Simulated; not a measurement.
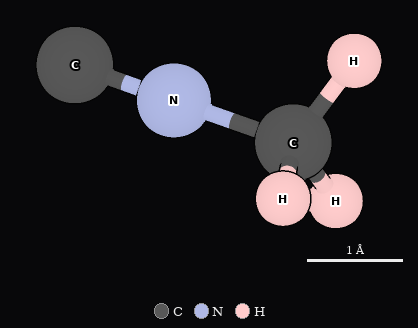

The structure (ball-and-stick view, seen at a tilt). Bond lengths as drawn: C–H 1.09 Å and C–N 1.16 to 1.40 Å.

# Run report: C2H3N, single-point calculation

The run: single-point calculation of C2H3N. Method and program: revPBE0/6-311+G**, RKS, dispersion D4.

The input
```yaml
crystal:
  periodic: [false, false, false]
  atoms:
    - {symbol: C, position_ang: [0.943460, 5.248740, -3.014950]}
    - {symbol: "N", position_ang: [1.164360, 4.172410, -2.638400]}
    - {symbol: C, position_ang: [1.433820, 2.878110, -2.189300]}
    - {symbol: H, position_ang: [1.018270, 2.746890, -1.188620]}
    - {symbol: H, position_ang: [2.513480, 2.721460, -2.158660]}
    - {symbol: H, position_ang: [0.979960, 2.155520, -2.869770]}
basis:
  gaussian:
    orbitals: 6-311+G_st__st_.json
    ghost_atoms: [{symbol: O, position_ang: [0.431370, 1.195520, 0.483120]}, {symbol: S, position_ang: [0.559470, -0.210460, 0.159300]}, {symbol: S, position_ang: [-0.990830, -0.985060, -0.642420]}]
hamiltonian: {xc: {name: revPBE0}, dispersion: d4}
```

Launch command:
```bash
dft run job.yaml --threads 1 --pin off --max-ram 2610MiB --events-out events.jsonl --progress --plain --runs-dir runs
```

What the program printed
```
Functional definition: revPBE0
  name "revPBE0"
  parameter a = 0.25
  parameter kappa = 1.245
  parameter beta = 0.06672455060314922
  exchange = (1 - a)*pbe_x(kappa = kappa, mu = beta*pi^2/3) + a*exact_x
  correlation = pbe_c(beta = beta)
1180 factors; their error is unknown
mean field evaluation 1: about -3606.3342 eV, gradient 4.5e1 eV
mean field evaluation 2: about -3603.5500 eV, gradient 5.8e1 eV
mean field evaluation 4: about -3610.6918 eV, gradient 1.4e0 eV
mean field evaluation 8: about -3610.6946 eV, gradient 1.8e-2 eV
mean field -3610.67826097 eV, -132.6899786850 hartree, gradient 3.6e-5 eV, S^2 0.000000; 0 other end points of the search recorded, 0 dependent functions left out
reference -3610.67831196 eV, -132.6899805590 hartree; 11, 11 occupied and 157, 157 virtual orbitals, 1180 factors
Total energy: -3610.84906227 eV, -132.6962555170 hartree
```

Results in brief

- outcome: converged
- total energy: −132.696256 hartree
- SCF energy: −132.689981 hartree
- dispersion energy: −0.006275 hartree
- basis functions: 168
- SCF solution under orbital rotations: stable
- hardware: 1 thread of Intel Xeon @ 2.50GHz (Skylake/Cascade Lake), 189 GiB of memory available, shared host
- wall time: 12 s (CPU time 7.4 s; the host was busy)
- peak memory: 0.25 GiB
